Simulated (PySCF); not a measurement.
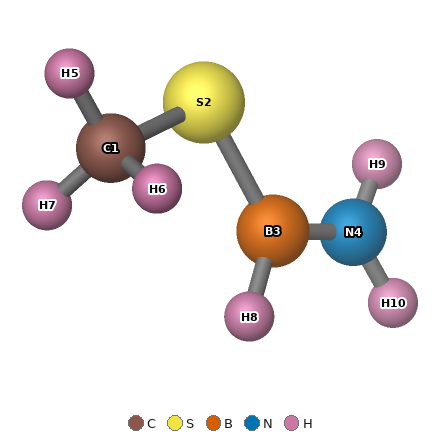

CH₆BNS, SMILES CSBN. Vertical core-electron binding energies by ΔSCF (SCAN, pcX-2 on the ionised atom, pcseg-1 elsewhere, spin-free X2C; PySCF 2.14.0, at a PBE0-D3(BJ)/def2-SVP geometry (no frequency check)), gas phase, against the vacuum level. One atom of each kind was ionised; within a panel, areas follow the number of like atoms and 2j + 1 (2p levels are split by first-order spin-orbit coupling, an approximation), each panel is scaled alone, Gaussians of 0.8 eV full width. Only the regions named are shown.

Predict the S 2p, N 1s and S 1s photoelectron lines.

```csv
level,atoms,binding energy (eV)
S 2p1/2,S2,169.9
S 2p3/2,S2,168.7
N 1s,N4,405.2
S 1s,S2,2476.5
```

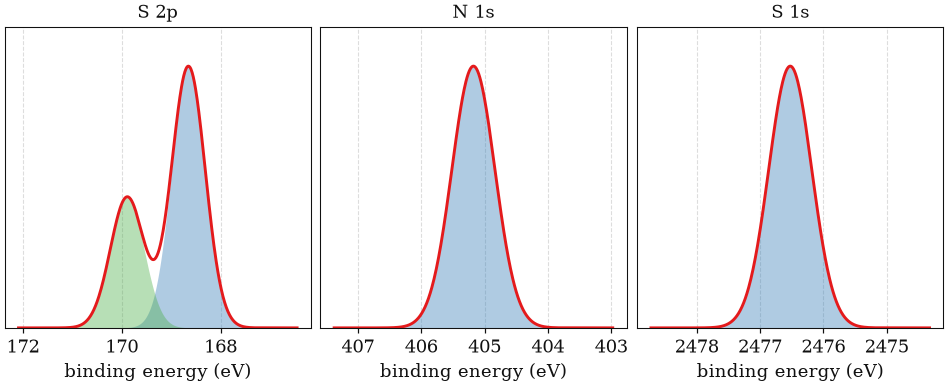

Note: one conformer of a flexible molecule.

Cost: the PySCF run behind this (10 atoms in its input) took 44 s (wall time) on one thread of Intel Xeon at 2.5 GHz, with a peak memory of 0.5 GiB. The host was shared with other jobs, which can slow a run.
